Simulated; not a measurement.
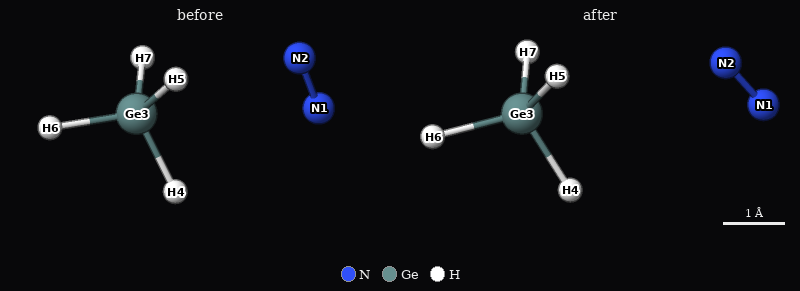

The structure of GeN$_{2}$H$_{4}$ (coarse preliminary run) before (left) and after (right) a relaxation, at one scale.

A ball-and-stick model, seen at a tilt.

Method: RKS PBE-D4/def2-SVP. Settings: force threshold 0.03 eV/Å; at most 250 steps.

**Summarise the run.**

The atom that moves furthest after the best rigid fit is N1 (0.77 Å). Largest moves by element: N 0.77 Å, H 0.36 Å, Ge 0.26 Å. Among the contacts that change: N2–Ge3 2.879 → 3.547 Å, Ge3–H4 1.485 → 1.548 Å, Ge3–H5 1.484 → 1.547 Å, N1–N2 1.098 → 1.112 Å. Over 18 accepted moves (22 points after the start) the energy falls by 7.91 kcal/mol. Largest force component: 2 eV/Å at the start, 0.0098 eV/Å at the end. The line search rejected the trial steps at points 7, 13, 15, 17 of the run, counted from 0. The forces were under the threshold at step 6 (counted from 0), but the run went on from there.

Limits of the set-up: the start holds two separate molecules, 2.6 Å apart at their closest, whose relative position is a soft coordinate.

Timing: the run behind this (7 atoms in its input) needed 13 s of wall time on 4 threads of Arm Neoverse V1. The command was `dft run in.yaml --threads 4 --pin off --events-out ev --progress --plain --max-ram 9574MiB`. The host was shared, so the time is rough. The program was a development build.
